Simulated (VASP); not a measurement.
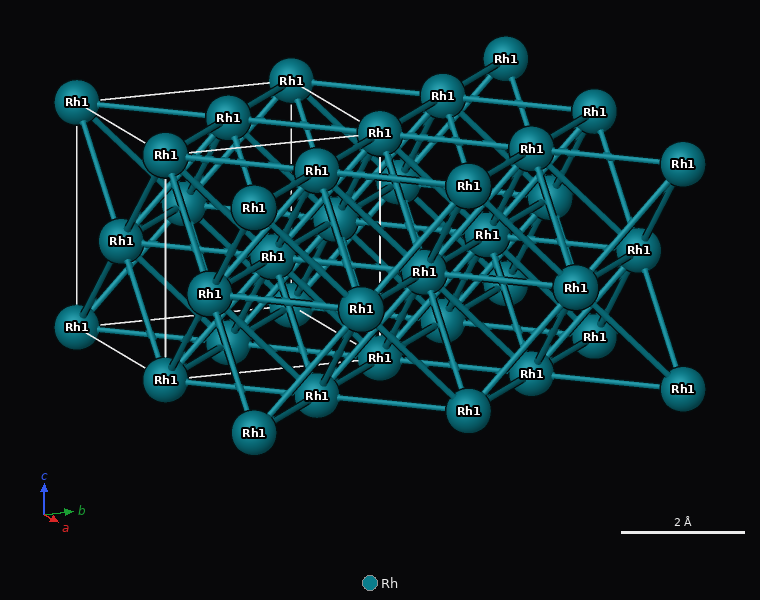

The structure (ball-and-stick view of the cell 4 times as large as that of the calculation, set on its symmetry axes, repeated 2 × 2 × 1, seen slightly off an axis; atoms are numbered from 1 in the order of the input).

**Potential calculation, with input and output: Rh**

Rh (Fm-3m, 1 atom in the cell), computed with Kohn-Sham DFT of a periodic cell, PBE with D3(BJ), VASP PAW PBE potentials, recommended, no spin polarisation (VASP 6.6.1).

The structure was built on a prototype by a generator; it need not be a known phase. It belongs to a series of runs on one base structure; here: ladder = pbe-d3bj.

**OSZICAR**
```
N       E                     dE             d eps       ncg     rms          rms(c)
DAV:   1     0.115067994772E+03    0.11507E+03   -0.94245E+03  4290   0.146E+03
DAV:   2    -0.627253748403E+01   -0.12134E+03   -0.11654E+03  4434   0.388E+02
DAV:   3    -0.773934095099E+01   -0.14668E+01   -0.14614E+01  4974   0.488E+01
DAV:   4    -0.774781076508E+01   -0.84698E-02   -0.84690E-02  4694   0.383E+00
DAV:   5    -0.774794529707E+01   -0.13453E-03   -0.13453E-03  4942   0.454E-01    0.104E+01
DAV:   6    -0.726889128374E+01    0.47905E+00   -0.10946E+00  4485   0.157E+01    0.363E+00
DAV:   7    -0.725149118930E+01    0.17400E-01   -0.24178E-02  4866   0.204E+00    0.170E+00
DAV:   8    -0.724807343792E+01    0.34178E-02   -0.35448E-03  4416   0.956E-01    0.223E-01
DAV:   9    -0.724792624591E+01    0.14719E-03   -0.93925E-05  4998   0.161E-01    0.118E-02
DAV:  10    -0.724792750358E+01   -0.12577E-05   -0.33298E-06  4646   0.279E-02    0.220E-03
DAV:  11    -0.724792760957E+01   -0.10599E-06   -0.26288E-07  2565   0.793E-03
   1 F= -.79006559E+01 E0= -.79006215E+01  d E =-.102999E-03
```

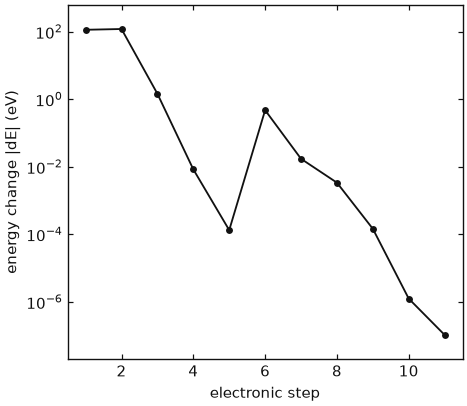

Convergence of the self-consistent field: energy change |dE| against the electronic step. It takes 11 electronic steps. The density is held fixed in the first few steps, and dE rises again when its update begins.

**Parts of OUTCAR**
```
SYSTEM = Rh
   PREC = Accurate
   ENCUT = 520
   EDIFF = 1E-6
   ISMEAR = 1
   LREAL = .FALSE.
   LASPH = .TRUE.
   NELM = 60
   ISIF = 2
   GGA = PE
   IVDW = 12
 IVDW          = 12
 VDW_S6        =  1.00000000  s6, scaling of the dipole-dipole dispersion
 VDW_S8        =  0.78750002  s8, scaling of the dipole-quadrupole dispersion
 VDW_A1        =  0.42890000  a1, scaling of the critical radii
 VDW_A2        =  4.44070005  a2, offset of the critical radii
 VDW_RADIUS    = 50.20216178  two-body interaction cutoff (in Angstroms)
 VDW_CNRADIUS  = 21.16708996  CN, coordination number cutoff (in Angstroms)

 ion  position               nearest neighbor table
   1  0.000  0.000  0.000-

  LATTYP: Found a face centered cubic cell.
 ALAT       =     3.7927152766

  Lattice vectors:

 A1 = (   0.0000000000,   1.8963576383,   1.8963576383)
 A2 = (   1.8963576383,   0.0000000000,   1.8963576383)
 A3 = (   1.8963576383,   1.8963576383,   0.0000000000)

Analysis of symmetry for initial positions (statically):
=====================================================================
 Subroutine PRICEL returns:
 Original cell was already a primitive cell.

 Routine SETGRP: Setting up the symmetry group for a
 face centered cubic supercell.

 Subroutine GETGRP returns: Found 48 space group operations
 (whereof 48 operations were pure point group operations)
 out of a pool of 48 trial point group operations.

The static configuration has the point symmetry O_h .

Analysis of symmetry for dynamics (positions and initial velocities):
=====================================================================
 Subroutine PRICEL returns:
 Original cell was already a primitive cell.

 Routine SETGRP: Setting up the symmetry group for a
 face centered cubic supercell.

 Subroutine GETGRP returns: Found 48 space group operations
 (whereof 48 operations were pure point group operations)
 out of a pool of 48 trial point group operations.

The dynamic configuration has the point symmetry O_h .

 Subroutine INISYM returns: Found 48 space group operations
 (whereof 48 operations are pure point group operations),
 and found     1 'primitive' translations

----------------------------------------------------------------------------------------

                                     Primitive cell

  volume of cell :      13.6393

  direct lattice vectors                    reciprocal lattice vectors
     0.000000000  1.896357638  1.896357638    -0.263663346  0.263663346  0.263663346
     1.896357638  0.000000000  1.896357638     0.263663346 -0.263663346  0.263663346
     1.896357638  1.896357638  0.000000000     0.263663346  0.263663346 -0.263663346

  length of vectors
     2.681854691  2.681854691  2.681854691     0.456678311  0.456678311  0.456678311

  position of ions in fractional coordinates (direct lattice)
     0.000000000  0.000000000  0.000000000

  ion indices of the primitive-cell ions
   primitive index   ion index
                 1           1

----------------------------------------------------------------------------------------

 KPOINTS: Automatic mesh

Automatic generation of k-mesh.
 Grid dimensions read from file:
 generate k-points for:   18   18   18

 Generating k-lattice:

  Cartesian coordinates                     Fractional coordinates (reciprocal lattice)
    -0.014647964  0.014647964  0.014647964     0.055555556  0.000000000  0.000000000
     0.014647964 -0.014647964  0.014647964     0.000000000  0.055555556  0.000000000
     0.014647964  0.014647964 -0.014647964     0.000000000  0.000000000  0.055555556

  Length of vectors
     0.025371017  0.025371017  0.025371017

  Shift w.r.t. Gamma in fractional coordinates (k-lattice)
     0.000000000  0.000000000  0.000000000

 Subroutine IBZKPT returns following result:
 ===========================================

 Found    195 irreducible k-points:

 Following reciprocal coordinates:
            Coordinates               Weight
  0.000000  0.000000  0.000000      1.000000
  0.055556  0.000000  0.000000      8.000000
  0.111111  0.000000  0.000000      8.000000
  0.166667  0.000000  0.000000      8.000000
  0.222222  0.000000  0.000000      8.000000
  0.277778  0.000000  0.000000      8.000000
  0.333333  0.000000  0.000000      8.000000
  0.388889  0.000000  0.000000      8.000000
  0.444444  0.000000  0.000000      8.000000
  0.500000  0.000000  0.000000      4.000000
  0.055556  0.055556  0.000000      6.000000
  0.111111  0.055556  0.000000     24.000000
  0.166667  0.055556  0.000000     24.000000
  0.222222  0.055556  0.000000     24.000000
  0.277778  0.055556  0.000000     24.000000
  0.333333  0.055556  0.000000     24.000000
  0.388889  0.055556  0.000000     24.000000
  0.444444  0.055556  0.000000     24.000000
  0.500000  0.055556  0.000000     24.000000
 -0.444444  0.055556  0.000000     24.000000
 -0.388889  0.055556  0.000000     24.000000
 -0.333333  0.055556  0.000000     24.000000
 -0.277778  0.055556  0.000000     24.000000
 -0.222222  0.055556  0.000000     24.000000
 [... further k-points ...]
   k-points           NKPTS =    195   k-points in BZ     NKDIM =    195   number of bands    NBANDS=     11
   number of dos      NEDOS =    301   number of ions     NIONS =      1
   total plane-waves  NPLWV =   8000
   dimension x,y,z NGX =    20 NGY =   20 NGZ =   20
   dimension x,y,z NGXF=    40 NGYF=   40 NGZF=   40
   ions per type =               1
   NGX,Y,Z   is equivalent  to a cutoff of  12.40, 12.40, 12.40 a.u.
   NGXF,Y,Z  is equivalent  to a cutoff of  24.80, 24.80, 24.80 a.u.
 SYSTEM =  Rh
   PREC   = accura    normal or accurate (medium, high low for compatibility)
   ISTART =      0    job   : 0-new  1-cont  2-samecut
   ICHARG =      2    charge: 1-file 2-atom 10-const
   ISPIN  =      1    spin polarized calculation?
   LNONCOLLINEAR =      F non collinear calculations
   LSORBIT =      F    spin-orbit coupling
   LASPH  =      T    aspherical Exc in radial PAW
   ENCUT  =  520.0 eV  38.22 Ry    6.18 a.u.   4.99  4.99  4.99*2*pi/ulx,y,z
   NELM   =     60;   NELMIN=  2; NELMDL= -5     # of ELM steps
   EDIFF  = 0.1E-05   stopping-criterion for ELM
   LREAL  =      F    real-space projection
   EDIFFG = 0.1E-04   stopping-criterion for IOM
   NSW    =      0    number of steps for IOM
   IBRION =     -1    ionic relax: 0-MD 1-quasi-New 2-CG
   NFREE  =      0    steps in history (QN), initial steepest desc. (CG)
   ISIF   =      2    stress and relaxation
   ISYM   =      2    0-nonsym 1-usesym 2-fastsym
   POTIM  = 0.5000    time-step for ionic-motion
   TEBEG  =    0.0;   TEEND  =   0.0 temperature during run
   PSTRESS=    0.0 pullay stress
   NELECT =      15.0000    total number of electrons
   NUPDOWN=      -1.0000    fix difference up-down
   EMIN   =  10.00;   EMAX   =-10.00  energy-range for DOS
   EFERMI =   0.00;   METHOD = LEGACY
   ISMEAR =     1;   SIGMA  =   0.10  broadening in eV -4-tet -1-fermi 0-gaus
   EFERMI_NEDOS =   21; number of points for ismear=-14 and -15
   IALGO  =     38    algorithm
   IMIX   =      4    mixing-type and parameters
     AMIX     =   0.40;   BMIX     =  1.00
     AMIX_MAG =   1.60;   BMIX_MAG =  1.00
  volume/ion in A,a.u.               =      13.64        92.04
  Fermi-wavevector in a.u.,A,eV,Ry     =   1.689825  3.193306 38.851542  2.855508
  Thomas-Fermi vector in A             =   2.771882
   LORBIT       =      0    0 simple, 1 ext, 2 COOP (PROOUT), +10 PAW based schemes
   GGA     = PE    functional components
   LHFCALC =     F    Hartree Fock is set to
   AEXX    =    0.0000 exact exchange contribution
   IVDW    =    12    specifies the selected vdW correction
   LEPSILON=     F    determine dielectric tensor
   LRPA    =     F    only Hartree local field effects (RPA)
 non-spin polarized calculation
 Methfessel and Paxton  Order N= 1 SIGMA  =   0.10
  energy-cutoff  :      520.00
  volume of cell :       13.64
 maximum number of plane-waves:       378
   NGX =  9   NGY =  9   NGZ =  9

 number of electron      15.0000007 magnetization

 Free energy of the ion-electron system (eV)
  ---------------------------------------------------
  ext. energy  EPLUGINS =         0.00000000
  ---------------------------------------------------
  free energy    TOTEN  =        -7.24792761 eV

  energy without entropy =       -7.24782461  energy(sigma->0) =       -7.24789328

 E-fermi :  12.0587     XC(G=0): -14.0843     alpha+bet :-18.9366

 val. band max:       12.0531351046   @ k =   0.5000   0.3889   0.0556
 cond. band min:      12.0619175982   @ k =  -0.4444   0.3333   0.1667
 fundamental gap:      0.0087824936
 Fermi energy:        12.0587003361

 k-point     1 :       0.0000    0.0000    0.0000
  band No.  band energies     occupation
      1     -34.3493      2.00000
      2     -34.3493      2.00000
      3     -34.3493      2.00000
      4       4.0332      2.00000
      5       8.9314      2.00000
      6       8.9314      2.00000
      7       8.9314      2.00000
      8      11.0426      2.00000
      9      11.0426      2.00000
     10      28.0422      0.00000
     11      32.5653      0.00000

 k-point     2 :       0.0556    0.0000    0.0000
  band No.  band energies     occupation
      1     -34.3728      2.00000
      2     -34.3524      2.00000
      3     -34.3524      2.00000
      4       4.1589      2.00000
      5       8.8750      2.00000
      6       8.9808      2.00000
      7       8.9808      2.00000
      8      11.0146      2.00000
      9      11.0146      2.00000
     10      28.2263      0.00000
     11      32.8362      0.00000

 k-point     3 :       0.1111    0.0000    0.0000
  band No.  band energies     occupation
      1     -34.4402      2.00000
      2     -34.3615      2.00000
      3     -34.3615      2.00000
      4       4.5194      2.00000
      5       8.7344      2.00000
      6       9.1100      2.00000
      7       9.1100      2.00000
      8      10.9541      2.00000
      9      10.9541      2.00000
     10      28.7189      0.00000
     11      31.3846      0.00000

 k-point     4 :       0.1667    0.0000    0.0000
  band No.  band energies     occupation
      1     -34.5425      2.00000
      2     -34.3754      2.00000
      3     -34.3754      2.00000
      4       5.0530      2.00000
      5       8.5987      2.00000
      6       9.2546      2.00000
      7       9.2546      2.00000
      8      10.9361      2.00000
      9      10.9361      2.00000
     10      29.2823      0.00000
     11      29.8022      0.00000

 k-point     5 :       0.2222    0.0000    0.0000
  band No.  band energies     occupation
      1     -34.6667      2.00000
      2     -34.3925      2.00000
      3     -34.3925      2.00000
      4       5.6129      2.00000
      5       8.6421      2.00000
      6       9.3149      2.00000
      7       9.3149      2.00000
      8      11.0679      2.00000
      9      11.0679      2.00000
     10      28.0612      0.00000
     11      29.7067      0.00000

 [... the levels of 18 k-points are left out ...]

 k-point    24 :      -0.2222    0.0556    0.0000
  band No.  band energies     occupation
      1     -34.7127      2.00000
      2     -34.4234      2.00000
      3     -34.3906      2.00000
      4       5.8704      2.00000
      5       8.5903      2.00000
      6       9.3267      2.00000
      7       9.3793      2.00000
      8      10.8470      2.00000
      9      11.5380      2.00000
     10      27.5756      0.00000
     11      29.7847      0.00000

 [... further k-points ...]

------------------------ aborting loop because EDIFF is reached ----------------------------------------

 Edisp (eV)   -0.65273

 E8    (eV) :    -0.2930

  FORCE on cell =-STRESS in cart. coord.  units (eV):
  Direction    XX          YY          ZZ          XY          YZ          ZX
  --------------------------------------------------------------------------------------
  -------------------------------------------------------------------------------------
  Total       0.01024     0.01024     0.01024     0.00000     0.00000     0.00000
  in kB       1.20310     1.20310     1.20310     0.00000     0.00000     0.00000
  external pressure =        1.20 kB  Pullay stress =        0.00 kB

 VOLUME and BASIS-vectors are now :
 -----------------------------------------------------------------------------
  energy-cutoff  :      520.00
  volume of cell :       13.64
      direct lattice vectors                 reciprocal lattice vectors
     0.000000000  1.896357638  1.896357638    -0.263663346  0.263663346  0.263663346
     1.896357638  0.000000000  1.896357638     0.263663346 -0.263663346  0.263663346
     1.896357638  1.896357638  0.000000000     0.263663346  0.263663346 -0.263663346

 POSITION                                       TOTAL-FORCE (eV/Angst)
 -----------------------------------------------------------------------------------
      0.00000      0.00000      0.00000         0.000000      0.000000      0.000000
 -----------------------------------------------------------------------------------
    total drift:                                0.000000     -0.000000      0.000000

  FREE ENERGIE OF THE ION-ELECTRON SYSTEM (eV)
  ---------------------------------------------------
  free  energy   TOTEN  =        -7.9006558692 eV

  energy  without entropy=       -7.9005528699  energy(sigma->0) =       -7.90062154
```

**CONTCAR**
```
Rh
   1.00000000000000
     0.0000000000000000    1.8963576383000000    1.8963576383000000
     1.8963576383000000    0.0000000000000000    1.8963576383000000
     1.8963576383000000    1.8963576383000000    0.0000000000000000
  Rh
     1
Direct
     0.0000000000000000    0.0000000000000000    0.0000000000000000

  0.00000000E+00  0.00000000E+00  0.00000000E+00
```

The run was set up as follows.

**INCAR**
```
SYSTEM = Rh
PREC     = Accurate       ! precision mode
ENCUT    = 520            ! plane-wave cutoff, eV
EDIFF    = 1E-6           ! SCF threshold, eV
ISMEAR   = 1              ! smearing method
SIGMA    = 0.1            ! smearing width, eV
LREAL    = .FALSE.        ! projectors in reciprocal space
LASPH    = .TRUE.         ! aspherical terms in the spheres
NELM     = 60             ! most SCF steps
ALGO     = Normal         ! electronic algorithm
ISIF     = 2              ! what is computed and relaxed
LWAVE    = .FALSE.        ! write WAVECAR
LCHARG   = .TRUE.         ! write CHGCAR
GGA      = PE             ! functional
IVDW     = 12             ! dispersion correction
LVHAR    = .TRUE.
```

**KPOINTS**
```
Automatic mesh
0
G
  18 18 18
  0 0 0
```

**POSCAR**
```
Rh                                      
1.0
    0.0000000000      1.8963576383      1.8963576383
    1.8963576383      0.0000000000      1.8963576383
    1.8963576383      1.8963576383      0.0000000000
  Rh            
     1
Direct
     0.0000000000000000    0.0000000000000000    0.0000000000000000
```

Launched with:
```bash
cat potpaw_PBE.64/Rh_pv/POTCAR > POTCAR
mpirun -np 1 vasp_std > vasp.out
```

**Results in brief**

```json
{"quantity": "outcome", "value": "converged"}
{"quantity": "space group (tolerance 0.01 Å)", "value": "Fm-3m (225)"}
{"quantity": "electrons treated", "value": "15"}
{"quantity": "free energy", "value": "−7.9007 eV"}
{"quantity": "dispersion energy", "value": "−0.6527 eV"}
{"quantity": "Fermi energy of the self-consistent step", "value": "12.059 eV"}
{"quantity": "gap on the k-point mesh", "value": "none (metallic)"}
{"quantity": "pressure", "value": "0.12 GPa"}
{"quantity": "largest force (length of the vector)", "value": "under 0.001 eV/Å"}
{"quantity": "hardware", "value": "1 thread of Intel Xeon (Granite Rapids), 176 GiB of memory available, shared host"}
{"quantity": "wall time", "value": "8.6 s"}
{"quantity": "peak memory", "value": "0.15 GiB"}
```
